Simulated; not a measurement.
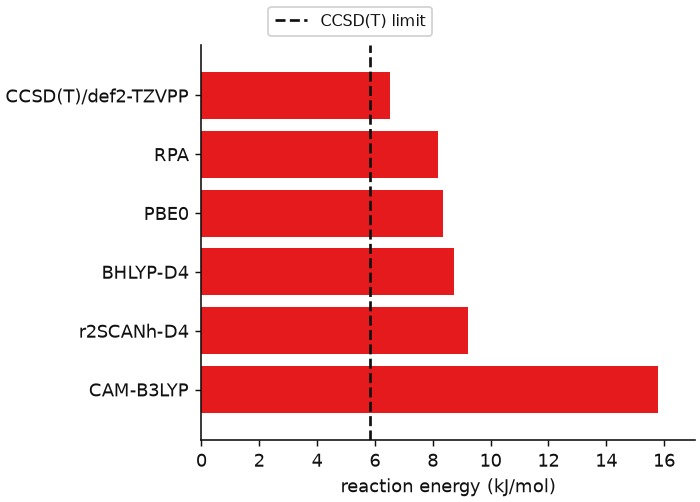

Electronic reaction energy of HfH₃O₃Cl ([OH][Hf]([OH])([OH])[Cl]) + HI (I) → HfH₃O₃I ([OH][Hf]([OH])([OH])[I]) + HCl (Cl) (SMILES in brackets) at several levels (functionals in def2-TZVPP unless a basis is named), isolated molecules at PBE0-D4 triple-zeta geometries, minima by their frequencies, no zero-point or thermal terms. The line is frozen-core CCSD(T) at the basis limit (MP2 extrapolated from triple and quadruple zeta, plus CCSD(T) less MP2 in a smaller set). RPA holds a correlation term that converges slowly with the basis, so part of the distance to the limit is basis error. No dispersion term is added to PBE0 and CAM-B3LYP. The distance of CCSD(T)/def2-TZVPP to the limit includes basis error. Core potentials past Kr.

> What range do the values span, the line included?

From 5.8 kJ/mol (CCSD(T) limit) to 15.8 kJ/mol (CAM-B3LYP).

> Give the values.

```tsv
level	kJ/mol	less CCSD(T) limit
CCSD(T)/def2-TZVPP	6.5	0.7
RPA	8.2	2.3
PBE0	8.4	2.5
BHLYP-D4	8.7	2.9
r2SCANh-D4	9.2	3.4
CAM-B3LYP	15.8	10.0
CCSD(T) limit	5.8	0.0
```

Caveats: outer-core shells are correlated without core-valence functions, which makes the correlated values less sure; spin-orbit coupling is left out, and with I and Hf it can shift these values.
